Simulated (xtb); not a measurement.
# CH7B2FN− (SMILES BN[BH2-]CF) at 3 levels

Aim: a comparison of 3 runs (GFN2-xTB, GFN0-xTB, GFN1-xTB) of CH7B2FN−. 

Program for the calculation: xtb 6.7.1.

## Step 1: Starting point

CH7B2FN− has 12 atoms, charge -1, and is taken as a singlet. SMILES: `BN[BH2-]CF`. Geometry: a GFN2-xTB relaxation, a rough one for these elements and not checked as a minimum.

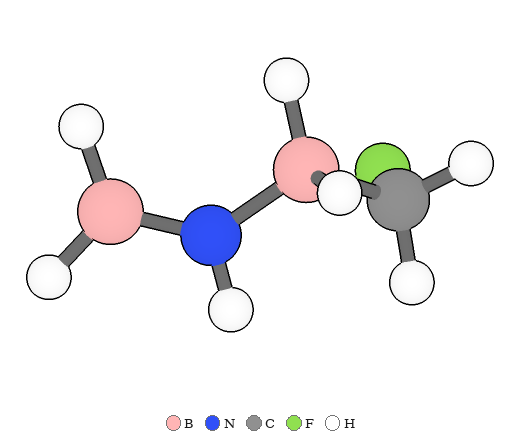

Viewed from a chosen angle; boron pink, nitrogen blue, carbon grey, fluorine green, hydrogen white.

## Step 2: Energy and gradient at GFN2-xTB (run 1)

coord

```
$coord
     -1.531811996622      3.307266382491      1.743914856850  b
     -0.637990436935      0.914117218265      1.423473997897  n
      1.501897632069     -0.189898578264     -0.225047484182  b
      0.435657460771     -2.692236117971     -1.762301892042  c
     -1.355273782059     -2.218765237446     -3.678446387890  f
     -3.241333838003      3.717147978923      3.176629615496  h
     -0.634532238127      5.036932704361      0.644604478371  h
     -1.483113754390     -0.476626723153      2.428468145495  h
      2.311456303859      1.368161714229     -1.664924304840  h
      3.181656286987     -1.004162668104      1.154244716921  h
      1.966789155988     -3.708077293524     -2.732638462515  h
     -0.513400793538     -4.053840482547     -0.507977279561  h
$end
```

Started as:

```sh
xtb --gfn 2 -c -1 --uhf 0 --json --grad -- coord > coord.out 2> xtb.err
```

Output:

```text
* xtb version 6.7.1
   ID    Z sym.   atoms
    1    5 b      1, 3
    2    7 n      2
    3    6 c      4
    4    9 f      5
    5    1 h      6-12

           -------------------------------------------------
          |                Calculation Setup                |
           -------------------------------------------------

          program call               : xtb --gfn 2 -c -1 --uhf 0 --json --grad -- coord
          coordinate file            : coord
          omp threads                :                     1

           -------------------------------------------------
          |                 G F N 2 - x T B                 |
           -------------------------------------------------

[... 2 lines left out ...]
        zeta-weighting                 0.500000
[... 34 lines left out ...]
          :  -> SCF convergence          0.1000000E-05 Eh   :
          :  -> wf. convergence          0.1000000E-03 e    :
[... 12 lines left out ...]
   *** convergence criteria satisfied after 12 iterations ***
[... 28 lines left out ...]
         :: total energy             -16.088730902753 Eh    ::
[... 65 lines left out ...]
molecular dipole:
[... 9 lines left out ...]
           -------------------------------------------------
          | TOTAL ENERGY              -16.088730902753 Eh   |
          | GRADIENT NORM               0.000428454328 Eh/α |
          | HOMO-LUMO GAP               5.344512529224 eV   |
           -------------------------------------------------

------------------------------------------------------------------------
------------------------------------------------------------------------
 total:
 * wall-time:     0 d,  0 h,  0 min,  0.025 sec
 *  cpu-time:     0 d,  0 h,  0 min,  0.025 sec
 * ratio c/w:     0.986 speedup
 SCF:
 * wall-time:     0 d,  0 h,  0 min,  0.010 sec
 *  cpu-time:     0 d,  0 h,  0 min,  0.010 sec
 * ratio c/w:     1.000 speedup
```

Standard error:

```text
normal termination of xtb
```

It took 0.1 s on 1 thread of Intel Xeon Platinum 8488C (Sapphire Rapids), shared host.

## Step 3: Energy and forces at GFN0-xTB (run 2)

start.xyz

```xyz
12

B     -0.81060     1.75013     0.92284
N     -0.33761     0.48373     0.75327
B      0.79477    -0.10049    -0.11909
C      0.23054    -1.42467    -0.93257
F     -0.71718    -1.17412    -1.94655
H     -1.71524     1.96703     1.68100
H     -0.33578     2.66543     0.34111
H     -0.78483    -0.25222     1.28509
H      1.22317     0.72400    -0.88104
H      1.68366    -0.53138     0.61080
H      1.04078    -1.96223    -1.44605
H     -0.27168    -2.14520    -0.26881
```

Started as:

```sh
xtb start.xyz --gfn 0 -c -1 -u 0 --grad | tee out.txt
```

Output:

```text
* xtb version 6.7.1
   ID    Z sym.   atoms
    1    5 B      1, 3
    2    7 N      2
    3    6 C      4
    4    9 F      5
    5    1 H      6-12

           -------------------------------------------------
          |                Calculation Setup                |
           -------------------------------------------------

          program call               : xtb start.xyz --gfn 0 -c -1 -u 0 --grad
          coordinate file            : start.xyz
          omp threads                :                     1

           -------------------------------------------------
          |                 G F N 0 - x T B                 |
           -------------------------------------------------

[... 2 lines left out ...]
        zeta-weighting                 1.000000
[... 60 lines left out ...]
         :: total energy             -16.994128671684 Eh    ::
[... 66 lines left out ...]
Topologies differ in total number of bonds
Writing topology from bond orders to xtbtopo.mol

 dipole moment from electron density (au)
     X       Y       Z
  -0.4931  -0.6503   0.8434  total (Debye):    2.983

           -------------------------------------------------
          | TOTAL ENERGY              -16.994128671684 Eh   |
          | GRADIENT NORM               0.047373802877 Eh/α |
          | HOMO-LUMO GAP               5.421939556334 eV   |
           -------------------------------------------------

------------------------------------------------------------------------
------------------------------------------------------------------------
 total:
 * wall-time:     0 d,  0 h,  0 min,  0.058 sec
 *  cpu-time:     0 d,  0 h,  0 min,  0.023 sec
 * ratio c/w:     0.393 speedup
 SCF:
 * wall-time:     0 d,  0 h,  0 min,  0.005 sec
 *  cpu-time:     0 d,  0 h,  0 min,  0.004 sec
 * ratio c/w:     0.997 speedup
```

Standard error:

```text
normal termination of xtb
```

Wall time 0.1 s (1 thread of Intel Xeon Platinum 8488C (Sapphire Rapids), shared host).

## Step 4: Energy and forces at GFN1-xTB (run 3)

start.xyz is that of step 3.

Started as:

```sh
xtb start.xyz --gfn 1 --chrg -1 --uhf 0 --json --grad --parallel 1 > start.out 2> xtb.err
```

Output:

```text
* xtb version 6.7.1
   ID    Z sym.   atoms
    1    5 B      1, 3
    2    7 N      2
    3    6 C      4
    4    9 F      5
    5    1 H      6-12

           -------------------------------------------------
          |                Calculation Setup                |
           -------------------------------------------------

          program call               : xtb start.xyz --gfn 1 --chrg -1 --uhf 0 --json --grad --parallel 1
          coordinate file            : start.xyz
          omp threads                :                     1

           -------------------------------------------------
          |                 G F N 1 - x T B                 |
           -------------------------------------------------

[... 2 lines left out ...]
        zeta-weighting                 0.000000
[... 33 lines left out ...]
          :  -> SCF convergence          0.1000000E-05 Eh   :
          :  -> wf. convergence          0.2000000E-04 e    :
[... 12 lines left out ...]
   *** convergence criteria satisfied after 9 iterations ***
[... 28 lines left out ...]
         :: total energy             -17.271926587966 Eh    ::
[... 59 lines left out ...]
Topologies differ in total number of bonds
Writing topology from bond orders to xtbtopo.mol

 dipole moment from electron density (au)
     X       Y       Z
  -0.2207  -1.0361   0.8185  total (Debye):    3.403

           -------------------------------------------------
          | TOTAL ENERGY              -17.271926587966 Eh   |
          | GRADIENT NORM               0.021819851726 Eh/α |
          | HOMO-LUMO GAP               5.306757825902 eV   |
           -------------------------------------------------

------------------------------------------------------------------------
------------------------------------------------------------------------
 total:
 * wall-time:     0 d,  0 h,  0 min,  0.024 sec
 *  cpu-time:     0 d,  0 h,  0 min,  0.024 sec
 * ratio c/w:     0.998 speedup
 SCF:
 * wall-time:     0 d,  0 h,  0 min,  0.013 sec
 *  cpu-time:     0 d,  0 h,  0 min,  0.013 sec
 * ratio c/w:     1.000 speedup
```

Standard error:

```text
normal termination of xtb
```

It took 0.098 s on 1 thread of Intel Xeon Platinum 8488C (Sapphire Rapids), shared host.

## Step 5: All runs side by side

```csv
run,level,energy (Eh),HOMO energy (eV),LUMO energy (eV),HOMO–LUMO gap (eV),wall time
1,GFN2-xTB,-16.088731,-4.80,0.55,5.34,0.1 s
2,GFN0-xTB,-16.994129,-11.33,-5.91,5.42,0.1 s
3,GFN1-xTB,-17.271927,-5.55,-0.24,5.31,0.098 s
```

## Step 6: Summary of results

| quantity | value |
| --- | --- |
| run 3: total energy | -17.27193 Eh |
| run 3: HOMO energy | -5.55 eV |
| run 3: LUMO energy | -0.24 eV |
| run 3: HOMO–LUMO gap | 5.31 eV |
| run 3: dispersion energy | -8.50 kJ/mol |
| run 3: largest force on an atom | 0.695 eV/Å |

The HOMO–LUMO gap runs from 5.31 eV (GFN1-xTB) to 5.42 eV (GFN0-xTB). All runs together took 0.3 s, the longest 0.1 s.
